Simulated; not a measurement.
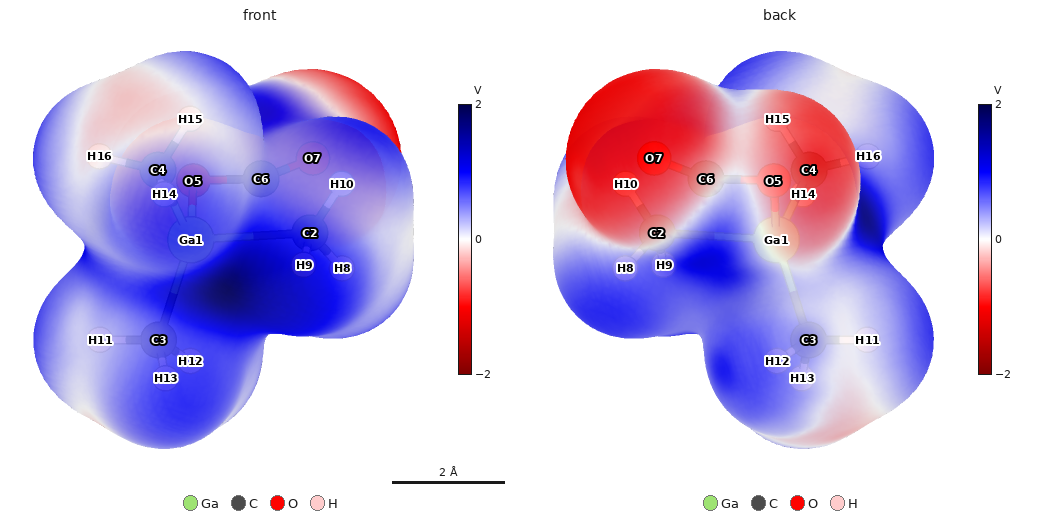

Figure 1: C4H9GaO2. The electrostatic potential painted on the density surface at 0.002 e/bohr³, seen from the front and from behind; red is negative and blue positive.

A transition-state structure; geometry: PBE0-D4/def2-TZVP.

The calculation used an electronic-structure code, RKS PBE0-D4/def2-TZVPP.

```xyz
16

Ga   -0.4480    0.1008   -0.2084
C     1.4065   -0.7138    0.5306
C    -0.2852    0.4141   -2.1353
C    -1.9207   -0.5483    0.9083
O     0.2388    1.7983    0.6975
C     1.2737    1.2752    1.0859
O     2.2744    1.4296    1.6695
H     2.3663   -0.5504    0.0449
H     0.9615   -1.5883    0.0151
H     1.5502   -1.0281    1.5620
H    -1.0264    1.1460   -2.4640
H     0.7065    0.7938   -2.3861
H    -0.4532   -0.5075   -2.6974
H    -2.2375   -1.5467    0.5974
H    -1.6248   -0.5924    1.9576
H    -2.7823    0.1177    0.8224
```

Where is the surface potential most negative and most positive?

The most negative region (about −1.1 V) lies over O7, the most positive (about +1.8 V) over Ga1. O7 is a likely acceptor of a hydrogen bond.

Time and hardware: the PBE0-D4/def2-TZVPP run behind this (16 atoms in its input) needed 5.5 s on one NVIDIA H100 GPU, with 4 threads of AMD EPYC 7R13. The host and GPU were shared, so the time is rough. The program was a development build.
